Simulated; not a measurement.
Abstraction of Br: GeH2(CH3)Br + CHBr2 → GeH2(CH3) + CHBr3

Species: GeH2(CH3)Br, singlet; CHBr2 `Br[CH]Br`, doublet; GeH2(CH3), doublet; CHBr3 `BrC(Br)Br`, singlet. A radical takes Br: the energy is the difference in strength between the Ge–Br bond broken and the C–Br bond made.

Shapes, held fixed at every level: PBE0-D4/def2-TZVP. Programs: an electronic-structure code. The zero-point and thermal change to 298 K, harmonic and unscaled (PBE0-D4/def2-TZVP), is +0.8 kJ/mol.

```
                level                    kind  ΔH(298 K) (kJ/mol)  less CCSD(T)/def2-TZVPP
          HF/def2-SVP            Hartree–Fock              +157.3                    +43.3
 r2SCAN-D4/def2-TZVPP                meta-GGA              +124.4                    +10.4
  BHLYP-D4/def2-TZVPP           global hybrid              +130.3                    +16.3
r2SCAN0-D4/def2-TZVPP           global hybrid              +130.3                    +16.3
   wB97X-V/def2-TZVPP  range-separated hybrid              +122.5                     +8.5
       MP2/def2-TZVPP     perturbation theory               +98.9                    -15.1
   CCSD(T)/def2-TZVPP   coupled cluster or CI              +114.0                      0.0
```

The highest level, CCSD(T)/def2-TZVPP, gives ΔH(298 K) = +114.0 kJ/mol; the levels span +98.9 to +157.3. The column of differences is taken from that level and isn't an error. No measured value is set beside it here. Open shells run unrestricted unless RO is named. Relativity is left out for Br, Ge unless named. Correlated rows may include outer-core shells of Br, Ge, which these sets cover unevenly.

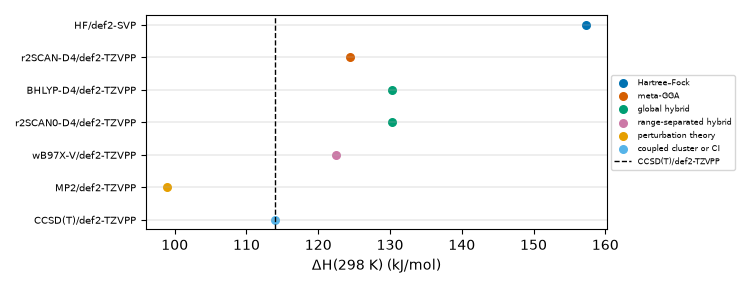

The values of the table, level by level.

Timing: 28 timed runs behind this (inputs of 4 to 8 atoms) took 2.5 s to 2.4 min of wall time each (median 8 s), on 2 to 4 threads of Arm Neoverse V1 or Arm Neoverse V2 (where recorded). For example: BHLYP-D4/def2-TZVPP single point (4 runs), 2.5 to 7 s each; r2SCAN0-D4/def2-TZVPP single point (4 runs), 3.9 to 13 s each; wB97X-V/def2-TZVPP single point (4 runs), 6 to 15 s each; CCSD(T)/def2-TZVPP single point (4 runs), 68 s to 2.4 min each. The times give a sense of scale, and aren't a controlled comparison. Some hosts were shared, and the program was a development build.
